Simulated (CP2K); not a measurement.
# C3H6OSe (SMILES [SeH]CC1CO1): PM6

Aim: the energy difference between two shapes of C3H6OSe at PM6, from 2 runs. 

The results are computed with CP2K 2026.2.

1 further run of the same task is left out (it didn't finish).

## (1) The molecule

C3H6OSe: 11 atoms, total charge 0, spin state singlet. SMILES: `[SeH]CC1CO1`. Geometry: a GFN2-xTB relaxation, a rough one for these elements and not checked as a minimum. This is one conformer, not always the lowest.

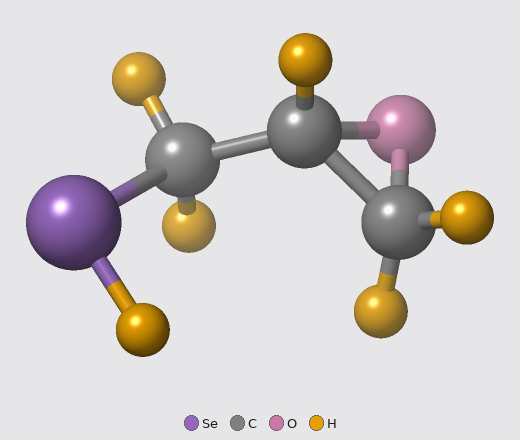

Viewed from a chosen angle; selenium purple, carbon grey, oxygen pink, hydrogen amber.

## (2) Energy and gradient at PM6

The input, gas.inp:

```
&FORCE_EVAL
  METHOD Quickstep
  &DFT
    &QS
      METHOD PM6
      EPS_DEFAULT 1.0E-10
      &SE
        &COULOMB
          CUTOFF [angstrom] 50
          RC_RANGE [angstrom] 0
        &END
        &EXCHANGE
          CUTOFF [angstrom] 50
          RC_RANGE [angstrom] 0
        &END
      &END
    &END
    &POISSON
      PERIODIC NONE
      POISSON_SOLVER ANALYTIC
    &END
    &SCF
      SCF_GUESS ATOMIC
      EPS_SCF 1.0E-06
      MAX_SCF 30
      &OT
        MINIMIZER DIIS
        PRECONDITIONER FULL_SINGLE_INVERSE
      &END
      &OUTER_SCF
        EPS_SCF 1.0E-06
        MAX_SCF 5
      &END
    &END
    &PRINT
      &MOMENTS
        PERIODIC F
        REFERENCE COM
        MAX_MOMENT 1
      &END
      &MO_CUBES
        NLUMO 1
        NHOMO -1
        WRITE_CUBE F
      &END
      &HIRSHFELD OFF
      &END
    &END
  &END
  &SUBSYS
    &CELL
      ABC 19 19.9 19.9
      PERIODIC NONE
    &END
    &COORD
      SCALED T
      Se   0.48199053   0.59871985   0.45285452
      C    0.51205526   0.50514648   0.43740025
      C    0.53311474   0.47129372   0.50187111
      C    0.48098105   0.43604648   0.54308317
      O    0.52973000   0.40128015   0.50357915
      H    0.42153684   0.58180226   0.49370829
      H    0.55669000   0.50866307   0.40304598
      H    0.46930684   0.47814749   0.41272035
      H    0.57846316   0.49329121   0.52699070
      H    0.48847947   0.43242186   0.59695402
      H    0.42678737   0.43353543   0.52611382
    &END
  &END
  &PRINT
    &FORCES ON
    &END
  &END
&END
&GLOBAL
  PROJECT_NAME gas
  RUN_TYPE ENERGY_FORCE
  PRINT_LEVEL MEDIUM
&END
```

The run is started by

```bash
$ OMP_NUM_THREADS=1 cp2k.psmp -i gas.inp -o gas.out
```

What it wrote (excerpt; [...] marks lines left out):

```text
CP2K| version string:                                       CP2K version 2026.2
[...]
 GLOBAL| Method name                                                        CP2K
[...]
 GLOBAL| Run type                                                   ENERGY_FORCE
[...]
                             - Atoms:                                         11
[...]
                             - Spherical basis functions:                     26
[...]
 Number of electrons:                                                         30
[...]
     1 OT DIIS     0.80E-01    0.0     0.24865049       -26.4511963917 -2.65E+01
[...]
    19 OT DIIS     0.80E-01    0.0     0.00000071       -32.3587677004 -9.32E-11
  *** SCF run converged in    19 steps ***
  Core-core repulsion energy [eV]:                           2194.80844300950821
  Core Hamiltonian energy [eV]:                             -1404.51584996814131
  Two-electron integral energy [eV]:                        -3341.63888412513097
  Electronic energy [eV]:                                   -3075.33529203070657
  Total energy [eV]:                                         -880.52684902119859
  Atomic reference energy [eV]:                               880.21307749285381
  Heat of formation [kcal/mol]:                                -7.23574391096971
[...]
 SE_DIPOLE| Moment [Debye]          1.27196479      -1.10863817      -0.82145006
 SE_DIPOLE| Derivative [a.u.]       0.00000000       0.00000000       0.00000000
 *** WARNING in qs_scf_post_se.F:140 :: Printing of MO cube files not ***
 *** implemented for Semi-Empirical method.                           ***
 ENERGY| Total FORCE_EVAL ( QS ) energy [hartree]            -32.358767700452468
 FORCES| Atomic forces [hartree/bohr]
 FORCES|   Atom     x               y               z               |f|
 FORCES|      1  1.03997330E-02  1.29622505E-03 -4.61594736E-03   1.14517080E-02
 FORCES|      2 -6.34513867E-03  1.36075624E-02  8.61064592E-03   1.73080837E-02
 FORCES|      3  2.06275028E-02  6.82621143E-02 -1.89959780E-02   7.37974071E-02
 FORCES|      4 -5.26496305E-02  1.18073606E-02  4.12186713E-02   6.78997512E-02
 FORCES|      5  3.06226640E-02 -7.54219068E-02 -2.69176638E-02   8.57366444E-02
 FORCES|      6 -7.34611351E-03 -4.39101687E-03  5.22053521E-03   1.00249888E-02
 FORCES|      7  5.73526200E-03 -3.42377193E-03 -6.87727717E-03   9.58709475E-03
 FORCES|      8 -2.54060369E-03 -7.29481986E-03 -6.88025635E-03   1.03444184E-02
 FORCES|      9  1.00841119E-02  2.24304676E-03  1.23662692E-03   1.04043172E-02
 FORCES|     10 -2.60541000E-03 -2.95099110E-03  5.51850558E-03   6.77867344E-03
 FORCES|     11 -5.98237743E-03 -3.73380257E-03  2.48213771E-03   7.47603698E-03
 FORCES| Sum     1.42247325E-15 -1.23512311E-15 -5.82867088E-16
 FORCES| Total atomic force                                       1.97197700E-15
[...]
```

Wall time 1.2 s (1 thread of Intel Xeon 6975P-C (Granite Rapids), shared host); peak memory 0.19 GiB.

## (3) The distorted shape

The input, calc.inp:

```
&GLOBAL
  PROJECT calc
  RUN_TYPE ENERGY_FORCE
  PRINT_LEVEL MEDIUM
&END GLOBAL

&FORCE_EVAL
  METHOD QS
  &DFT
    &QS
      METHOD PM6
      EPS_DEFAULT 1.0E-10
      &SE
        &COULOMB
          CUTOFF [angstrom] 50
          RC_RANGE [angstrom] 0
        &END COULOMB
        &EXCHANGE
          CUTOFF [angstrom] 50
          RC_RANGE [angstrom] 0
        &END EXCHANGE
      &END SE
    &END QS
    &POISSON
      PERIODIC NONE
      POISSON_SOLVER ANALYTIC
    &END POISSON
    &SCF
      SCF_GUESS ATOMIC
      EPS_SCF 1.0E-06
      MAX_SCF 30
      &OT
        MINIMIZER DIIS
        PRECONDITIONER FULL_SINGLE_INVERSE
      &END OT
      &OUTER_SCF
        EPS_SCF 1.0E-06
        MAX_SCF 5
      &END OUTER_SCF
    &END SCF
    &PRINT
      &MOMENTS
        PERIODIC F
        REFERENCE COM
        MAX_MOMENT 1
      &END MOMENTS
      &MO_CUBES
        NLUMO 1
        NHOMO -1
        WRITE_CUBE F
      &END MO_CUBES
      &HIRSHFELD OFF
      &END HIRSHFELD
    &END PRINT
  &END DFT
  &SUBSYS
    &CELL
      ABC 18.9 19.9 19.9
      PERIODIC NONE
    &END CELL
    &COORD
      SCALED T
      Se   0.48578844   0.59835470   0.44951761
      C    0.51209558   0.50460420   0.43443736
      C    0.53687161   0.47279676   0.49714500
      C    0.47958045   0.43883294   0.54185927
      O    0.53015008   0.40164530   0.50141023
      H    0.42196929   0.57990606   0.49115304
      H    0.55594807   0.50626168   0.40230460
      H    0.46661992   0.47854123   0.41175812
      H    0.57803071   0.49242802   0.52806173
      H    0.48532828   0.43111967   0.59769540
      H    0.42547638   0.42571842   0.51881656
    &END COORD
  &END SUBSYS
  &PRINT
    &FORCES ON
    &END FORCES
  &END PRINT
&END FORCE_EVAL
```

The run is started by

```bash
$ OMP_NUM_THREADS=1 cp2k.psmp -i calc.inp > calc.out 2>&1
```

What it wrote (excerpt; [...] marks lines left out):

```text
CP2K| version string:                                       CP2K version 2026.2
[...]
 GLOBAL| Method name                                                        CP2K
[...]
 GLOBAL| Run type                                                   ENERGY_FORCE
[...]
                             - Atoms:                                         11
[...]
                             - Spherical basis functions:                     26
[...]
 Number of electrons:                                                         30
[...]
     1 OT DIIS     0.80E-01    0.0     0.24438627       -26.5455233679 -2.65E+01
[...]
    19 OT DIIS     0.80E-01    0.0     0.00000061       -32.3516638560 -1.32E-10
  *** SCF run converged in    19 steps ***
  Core-core repulsion energy [eV]:                           2181.43719655189716
  Core Hamiltonian energy [eV]:                             -1403.82468045846053
  Two-electron integral energy [eV]:                        -3315.89211935277854
  Electronic energy [eV]:                                   -3061.77074013484980
  Total energy [eV]:                                         -880.33354358295264
  Atomic reference energy [eV]:                               880.21307749285381
  Heat of formation [kcal/mol]:                                -2.77801425294714
[...]
 SE_DIPOLE| Moment [Debye]          1.45542550      -1.16503261      -0.85223159
 SE_DIPOLE| Derivative [a.u.]       0.00000000       0.00000000       0.00000000
 *** WARNING in qs_scf_post_se.F:140 :: Printing of MO cube files not ***
 *** implemented for Semi-Empirical method.                           ***
 ENERGY| Total FORCE_EVAL ( QS ) energy [hartree]            -32.351663855984391
[...]
```

Wall time 1.2 s (1 thread of Intel Xeon 6975P-C (Granite Rapids), shared host); peak memory 0.19 GiB.

## (4) Results

At PM6:

| quantity | value |
| --- | --- |
| first shape: total energy | -32.35877 Eh |
| first shape: dipole moment | 1.88 D |
| first shape: heat of formation at this unrelaxed shape | -7.2 kcal/mol |
| first shape: largest force on an atom | 4.409 eV/Å |
| distorted shape: total energy | -32.35166 Eh |
| distorted shape: dipole moment | 2.05 D |
| distorted shape: heat of formation at this unrelaxed shape | -2.8 kcal/mol |
| distorted shape: largest force on an atom | 2.888 eV/Å |
| energy change with the atoms displaced | 0.193 eV |

What this shows: With the atoms displaced the energy rises by 0.19 eV (4.5 kcal/mol). The first shape isn't relaxed at this level, so the change isn't measured from a minimum. The largest force (first shape) is 4.41 eV/Å: the shape isn't a stationary point for this species at this level.
